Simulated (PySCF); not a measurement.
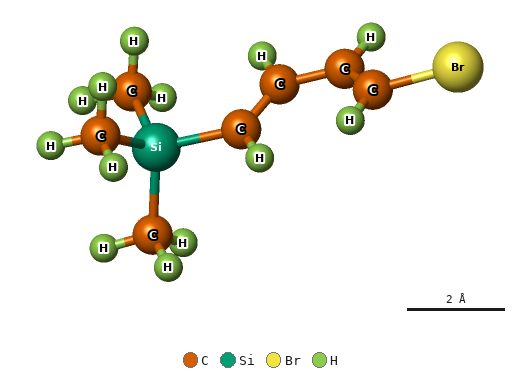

**Figure 1.** The input geometry (ball-and-stick view, seen at a tilt).

# NMR shielding calculation, with input and output: C7H13BrSi

The run: NMR shielding calculation of C7H13BrSi. Method and program: GIAO B97-2/pcSseg-1 NMR shielding, non-relativistic, IEF-PCM acetone (PySCF 2.14.0).

The geometry comes from this level: GFN2-xTB. Figures and captions count atoms from 1; the log counts them from 0 in places.

The input
```
{"job": {"xc": "B97-2", "basis": "pcSseg-1", "solvent": "acetone", "kind": "nmr", "pop": false}, "charge": 0, "multiplicity": 1}
C     -2.155930     0.962415     0.470583
Si    -1.072070    -0.463048    -0.180229
C     -1.545073    -0.873061    -1.983270
C     -1.297583    -2.010511     0.914238
C      0.758564     0.013745    -0.133409
C      1.238621     1.191896     0.276199
C      2.631145     1.589431     0.334509
C      3.669892     0.769277     0.195667
Br     5.457612     1.373663     0.286841
H     -1.890309     1.231551     1.488386
H     -2.054974     1.851156    -0.144923
H     -3.205716     0.684914     0.471070
H     -2.573135    -1.216103    -2.050120
H     -0.912286    -1.656591    -2.388994
H     -1.445430    -0.005158    -2.628212
H     -1.006566    -1.816007     1.942179
H     -0.694896    -2.838731     0.553969
H     -2.332347    -2.339032     0.922298
H      1.464263    -0.735927    -0.469587
H      0.544668     1.958881     0.592522
H      2.815961     2.639222     0.521878
H      3.595176    -0.292597     0.030258
```

The first line tells a small driver script what to run in PySCF; the rest is the geometry in Å.

Hardware: 1 CPU thread, shared host.

Run as:
```bash
OMP_NUM_THREADS=1 python <driver script> task.json out
```

What the program printed
```
coarse grid: 82144 points
cycle   1  E = -3138.3968617885  dE = -5.025e-01  |g| = 8.451e-01  |ddm| = 4.333e+00
cycle   2  E = -3138.3647031213  dE =  3.216e-02  |g| = 7.408e-01  |ddm| = 1.080e+00
cycle   3  E = -3138.4868667678  dE = -1.222e-01  |g| = 1.990e-01  |ddm| = 7.484e-01
cycle   4  E = -3138.4955924624  dE = -8.726e-03  |g| = 9.362e-02  |ddm| = 2.257e-01
cycle   5  E = -3138.4978472281  dE = -2.255e-03  |g| = 6.011e-03  |ddm| = 7.638e-02
cycle   6  E = -3138.4978565212  dE = -9.293e-06  |g| = 2.456e-03  |ddm| = 1.091e-02
final grid: 173296 points
cycle   7  E = -3138.4977931671  dE =  7.042e-07  |g| = 3.246e-03  |ddm| = 6.513e-03
cycle   8  E = -3138.4977908355  dE =  2.332e-06  |g| = 4.515e-03  |ddm| = 7.055e-03
cycle   9  E = -3138.4977954002  dE = -4.565e-06  |g| = 5.760e-04  |ddm| = 4.158e-03
cycle  10  E = -3138.4977954875  dE = -8.729e-08  |g| = 5.675e-05  |ddm| = 5.222e-04
cycle  11  E = -3138.4977954883  dE = -7.803e-10  |g| = 1.330e-05  |ddm| = 6.109e-05
```

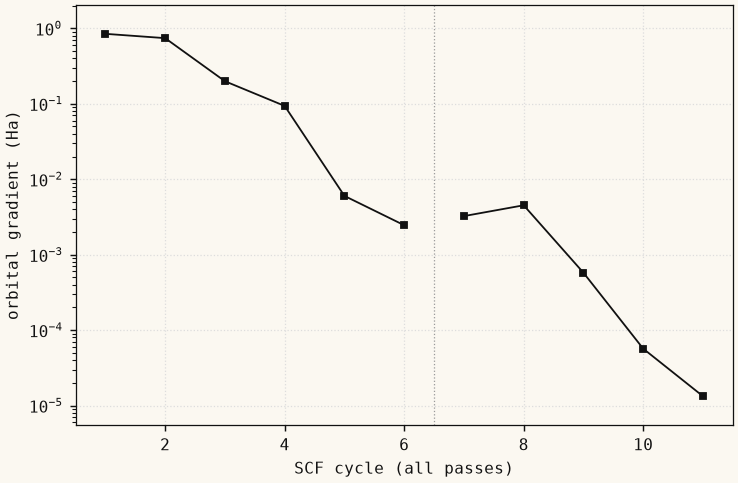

**Figure 2.** Convergence of the self-consistent field: orbital gradient against the SCF cycle. The dotted line marks the change from a coarse to the final integration grid. The first 6 cycles use a coarse grid, the final grid takes over at cycle 7, and the field converges after 11 cycles in all.

```
converged SCF energy = -3138.4977954883

GIAO shielding tensors (ppm)
atom      isotropic    diamagn.    paramagn.     s11        s22        s33       span
  0 C      190.503     256.018     -65.515    186.324    191.867    193.318      6.994
  1 Si     359.815     883.110    -523.295    351.648    353.756    374.042     22.395
  2 C      187.069     254.749     -67.681    183.439    185.288    192.479      9.040
  3 C      187.119     255.018     -67.900    183.533    185.276    192.547      9.013
  4 C       47.236     266.054    -218.818    -61.140     27.495    175.354    236.493
  5 C       45.965     257.788    -211.823    -70.912     53.897    154.910    225.823
  6 C       46.665     250.208    -203.544    -62.475     62.993    139.476    201.952
  7 C       56.934     250.887    -193.953    -30.879     72.739    128.943    159.822
  8 Br    2116.913    3121.033   -1004.120   1606.187   1907.883   2836.670   1230.483
  9 H       31.649      33.379      -1.730     27.614     28.997     38.335     10.721
 10 H       31.645      33.106      -1.461     27.685     28.861     38.389     10.704
 11 H       31.674      30.510       1.165     27.268     29.105     38.651     11.383
 12 H       31.676      30.016       1.661     27.407     28.935     38.687     11.279
 13 H       31.597      32.140      -0.543     27.295     29.105     38.391     11.096
 14 H       31.775      32.282      -0.507     27.598     29.403     38.324     10.726
 15 H       31.802      32.759      -0.957     27.671     29.427     38.307     10.636
 16 H       31.619      32.280      -0.661     27.399     29.082     38.375     10.976
 17 H       31.700      30.231       1.469     27.364     28.989     38.749     11.385
 18 H       24.869      37.114     -12.244     20.615     23.458     30.535      9.920
 19 H       25.353      35.945     -10.592     21.937     23.379     30.744      8.807
 20 H       25.117      29.511      -4.394     21.802     22.748     30.799      8.997
 21 H       24.756      30.470      -5.714     18.866     23.860     31.541     12.675
```

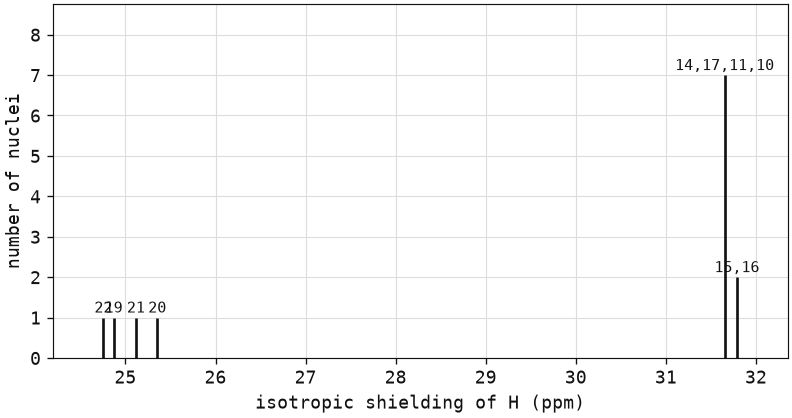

**Figure 3.** Isotropic shieldings of the hydrogen nuclei in this fixed geometry, labelled by atom number; shielding grows to the right, so chemical shift grows to the left. The least shielded is H22 (24.8 ppm), the most shielded H16 (31.8 ppm).

Key numbers

| quantity | value |
| --- | --- |
| outcome | converged |
| total energy | −3138.497795 hartree |
| HOMO | −6.38 eV |
| LUMO | −1.47 eV |
| dipole moment | 2.23 D |
| isotropic shielding, C | 46.0 to 190.5 ppm |
| isotropic shielding, Si | 359.8 ppm |
| isotropic shielding, Br | 2116.9 ppm |
| isotropic shielding, H | 24.8 to 31.8 ppm |
| wall time | 50 s |
| peak memory | 1.5 GiB |

Notes

Spin–orbit coupling is left out, which matters for the heavy atoms.

Hardware used: one thread of AMD EPYC 7B13. The machine was shared with other jobs.
